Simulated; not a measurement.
# Run report: Md (charge +1.75), atomic calculation

System: Md with charge +1.75 in the configuration [Ar] 3d10 4s2 4p5.25 4d10 4f14 5s2 5p6 5d10 5f13 6s2 6p6 7s1 (4p1/2: 2, 4p3/2: 3.25, 5f5/2: 6, 5f7/2: 7).
Method: Dirac Kohn-Sham, PBEsol, spin-unpolarised, spherical densities, point nucleus (the in-house radial solver).

### The input
```
Z 101
configuration [Ar] 3d10 4s2 4p2 4p3.25 4d10 4f14 5s2 5p6 5d10 5f13 6s2 6p6 7s1
relativity Dirac
functional pbe_sol,pbe_sol
spin unpolarised
j_filling energy
nucleus point
c 137.035999084
```

Energies in input and log are in hartree, lengths in bohr.

### Log
```
1s1/2   1   2.0000       -5374.51063745
2s1/2   1   2.0000       -1042.46870712
2p1/2   1   2.0000       -1007.57176286
2p3/2   1   4.0000        -780.88473779
3s1/2   1   2.0000        -271.63394101
3p1/2   1   2.0000        -255.90236871
3p3/2   1   4.0000        -202.37637957
3d3/2   1   4.0000        -178.68197909
3d5/2   1   6.0000        -168.49676731
4s1/2   1   2.0000         -73.62799440
4p1/2   1   2.0000         -66.37729202
4p3/2   1   3.2500         -51.71893152
4d3/2   1   4.0000         -40.58306583
4d5/2   1   6.0000         -37.99492865
4f5/2   1   6.0000         -23.32514970
4f7/2   1   8.0000         -22.59935856
5s1/2   1   2.0000         -17.52410532
5p1/2   1   2.0000         -14.51042507
5p3/2   1   4.0000         -10.62517911
5d3/2   1   4.0000          -6.28488759
5d5/2   1   6.0000          -5.70966830
5f5/2   1   6.0000          -0.91851049
5f7/2   1   7.0000          -0.83217036
6s1/2   1   2.0000          -2.90852078
6p1/2   1   2.0000          -2.00318111
6p3/2   1   4.0000          -1.39867804
7s1/2   1   1.0000          -0.57538446
Etot -35811.030204049224
Ekin 46826.876838818105
Encl -95149.72346825135
Eh 13074.166211589229
Exc -562.3497862052027
err 1.8364058114925715e-08
it 15
```

### Orbitals

| orbital | occupation | energy (eV) | ⟨r⟩ (bohr) | outer maximum (bohr) |
| --- | --- | --- | --- | --- |
| 1s | 2 | −146247.9 | 0.01177 | 0.00674 |
| 2s | 2 | −28367.0 | 0.04853 | 0.0417 |
| 2p1/2 | 2 | −27417.4 | 0.03875 | 0.0289 |
| 2p3/2 | 4 | −21249.0 | 0.05031 | 0.0391 |
| 3s | 2 | −7391.5 | 0.1271 | 0.119 |
| 3p1/2 | 2 | −6963.5 | 0.1188 | 0.109 |
| 3p3/2 | 4 | −5506.9 | 0.1394 | 0.129 |
| 3d3/2 | 4 | −4862.2 | 0.1195 | 0.0985 |
| 3d5/2 | 6 | −4585.0 | 0.1254 | 0.104 |
| 4s | 2 | −2003.5 | 0.2738 | 0.263 |
| 4p1/2 | 2 | −1806.2 | 0.2708 | 0.258 |
| 4p3/2 | 3.25 | −1407.3 | 0.3097 | 0.296 |
| 4d3/2 | 4 | −1104.3 | 0.3028 | 0.282 |
| 4d5/2 | 6 | −1033.9 | 0.3139 | 0.292 |
| 4f5/2 | 6 | −634.710 | 0.2956 | 0.243 |
| 4f7/2 | 8 | −614.960 | 0.3008 | 0.247 |
| 5s | 2 | −476.855 | 0.5528 | 0.531 |
| 5p1/2 | 2 | −394.849 | 0.5687 | 0.542 |
| 5p3/2 | 4 | −289.126 | 0.6502 | 0.616 |
| 5d3/2 | 4 | −171.021 | 0.7072 | 0.649 |
| 5d5/2 | 6 | −155.368 | 0.7348 | 0.672 |
| 6s | 2 | −79.145 | 1.215 | 1.11 |
| 6p1/2 | 2 | −54.509 | 1.349 | 1.20 |
| 6p3/2 | 4 | −38.060 | 1.620 | 1.42 |
| 5f5/2 | 6 | −24.994 | 1.012 | 0.782 |
| 5f7/2 | 7 | −22.645 | 1.046 | 0.798 |
| 7s | 1 | −15.657 | 3.129 | 2.78 |

### Slater integrals of the outer shells (hartree)

| integral | value |
| --- | --- |
| F0(7s1/2,7s1/2) | 0.2878 |
| F0(7s1/2,5f7/2) | 0.3637 |
| G3(7s1/2,5f7/2) | 0.0203 |
| F0(7s1/2,5f5/2) | 0.3647 |
| G3(7s1/2,5f5/2) | 0.0191 |
| F0(7s1/2,6p3/2) | 0.3471 |
| G1(7s1/2,6p3/2) | 0.0493 |
| F0(5f7/2,5f7/2) | 0.8734 |
| F2(5f7/2,5f7/2) | 0.4301 |
| F4(5f7/2,5f7/2) | 0.2803 |
| F6(5f7/2,5f7/2) | 0.2057 |
| F0(5f7/2,5f5/2) | 0.8873 |
| F2(5f7/2,5f5/2) | 0.4374 |
| F4(5f7/2,5f5/2) | 0.2853 |
| F6(5f7/2,5f5/2) | 0.2095 |
| G0(5f7/2,5f5/2) | 0.8842 |
| G2(5f7/2,5f5/2) | 0.4366 |
| G4(5f7/2,5f5/2) | 0.2849 |
| G6(5f7/2,5f5/2) | 0.2092 |
| F0(5f7/2,6p3/2) | 0.6442 |

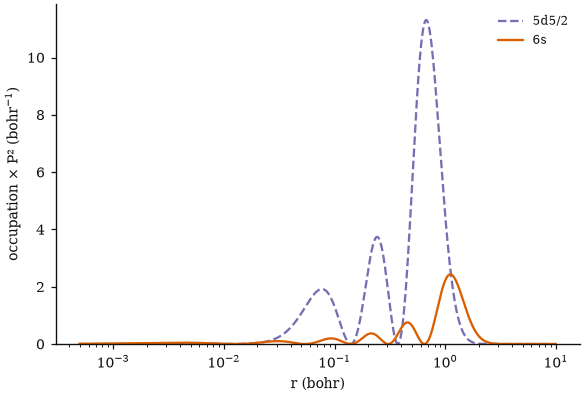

**Figure 1.** The radial probability densities P² (large components) of 6s and 5d5/2, each times its occupation. 5d5/2: outer maximum at 0.672 bohr, ⟨r⟩ = 0.735 bohr, 2 nodes, eigenvalue −155.4 eV; 6s: outer maximum at 1.11 bohr, ⟨r⟩ = 1.22 bohr, 5 nodes, eigenvalue −79.1 eV.

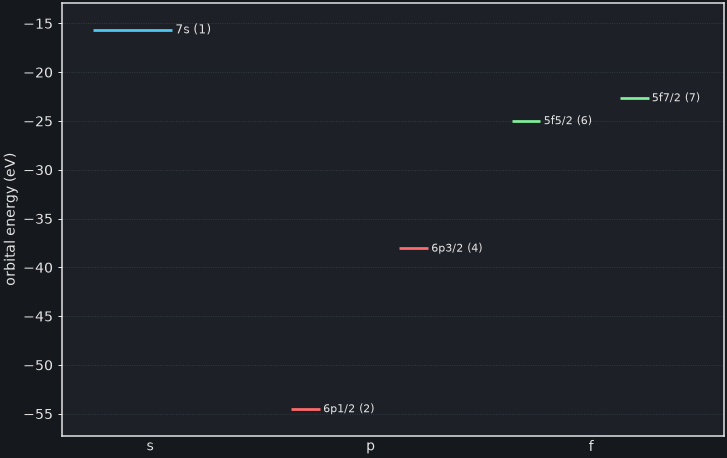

**Figure 2.** The outer levels are drawn (occupations in brackets, the lower j at the left of each column). The highest occupied level is 7s at −15.7 eV. The highest 3 occupied levels, from the top down, are 7s (−15.7 eV), 5f7/2 (−22.6 eV), 5f5/2 (−25.0 eV). Spin-orbit splittings: 5f 2.35 eV, 6p 16.4 eV. The open 4p shell lies under a filled one.

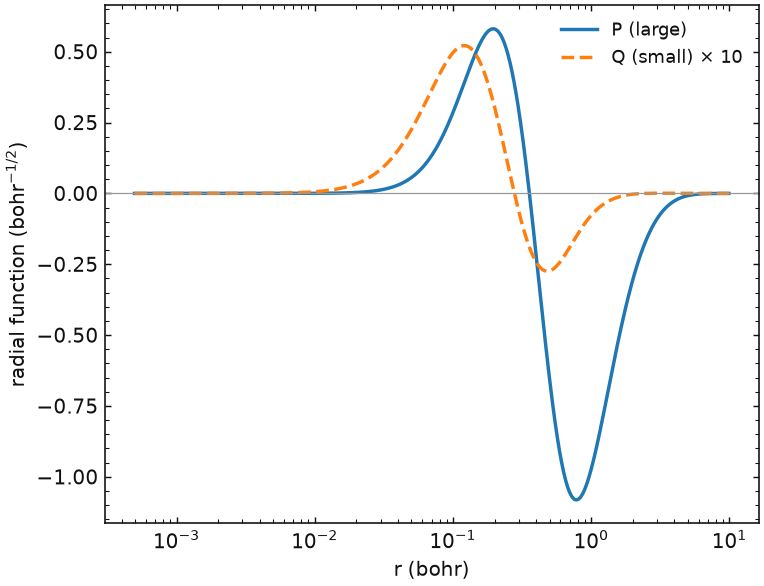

**Figure 3.** The large and small radial components of one occupied spinor. It is 5f5/2. The spinor has κ = 3: the large component has l = 3 and 1 radial node (r = 0.358 bohr), the small one has l = 2. The small component carries 0.059 % of the norm; ⟨r⟩ = 1.01 bohr and the eigenvalue is −25.0 eV. The nodes of P give n − l − 1 and its extent picks the shell; Q has as many nodes as P for κ < 0 and one more for κ > 0.

### Results in brief

```
                       quantity                      value
                        outcome                  converged
                   total energy        −35811.0302 hartree
                 kinetic energy         46826.8768 hartree
        electron–nucleus energy        −95149.7235 hartree
                 Hartree energy         13074.1662 hartree
    exchange–correlation energy        −562.349786 hartree
radius at density 0.001 e/bohr³                  4.13 bohr
                 SCF iterations                         15
                       hardware  1 CPU thread, shared host
```

Run time: the run behind this took 0.24 s (wall time) on one thread (processor not recorded).
